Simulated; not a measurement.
# Band structure of puckered SnTe monolayer in an electric field

Puckered SnTe monolayer; a = 4.673 Å and b = 4.549 Å in the plane. Calculated with the PBE functional (a plane-wave cutoff of 420 eV and 10 × 10 × 1 k-points). The field stands at right angles to the layer. Each panel has its zero at its own valence-band top.

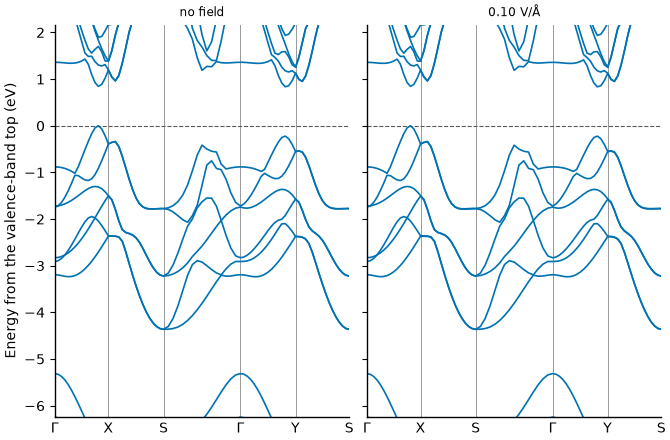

```
   field  gap on the path (eV)  smallest vertical gap (eV)                                     valence top                               conduction bottom
no field                  0.84                        0.84  between X and Γ (about 19 % of the way from X)  between Y and Γ (about 19 % of the way from Y)
0.10 V/Å                  0.84                        0.84  between X and Γ (about 19 % of the way from X)  between Y and Γ (about 19 % of the way from Y)
```

The gap on this path changes by less than 0.01 eV. Spin–orbit coupling is left out.

What the underlying runs cost (PBE-D3(BJ), SnTe, 4 atoms, k-mesh 10×10×1, cutoff 420 eV), all on 2 threads of AMD EPYC 9R45 (Zen 5), shared host:

| run | wall time |
| --- | --- |
| SCF, bands and DOS | 16 s |
| SCF and bands | 16 s |
